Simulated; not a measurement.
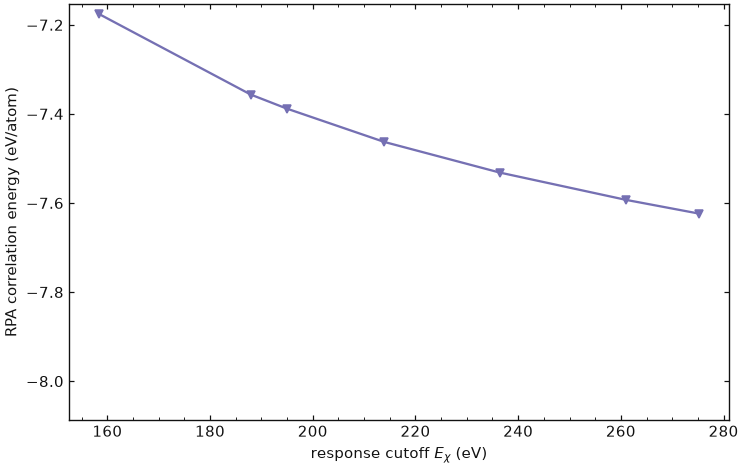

RPA correlation energy at response cutoffs from 158 to 275 eV.
C (P-1, 2 atoms in the cell); unnamed-code-dev, RPA correlation and exact exchange on PBE orbitals, hand-made PAW set; cutoff 820 eV, 73 empty bands, 2×2×2 k-mesh.

**What is the value at infinite cutoff, and how much is still missing at the largest one?**

About −7.97 eV per atom by a fit through all points (−8.00 from the last two alone), at the number of bands used. The largest cutoff gives −7.62, so about 340 meV per atom (4.3 %) is still missing. The error falls as the cutoff to the power −3/2.
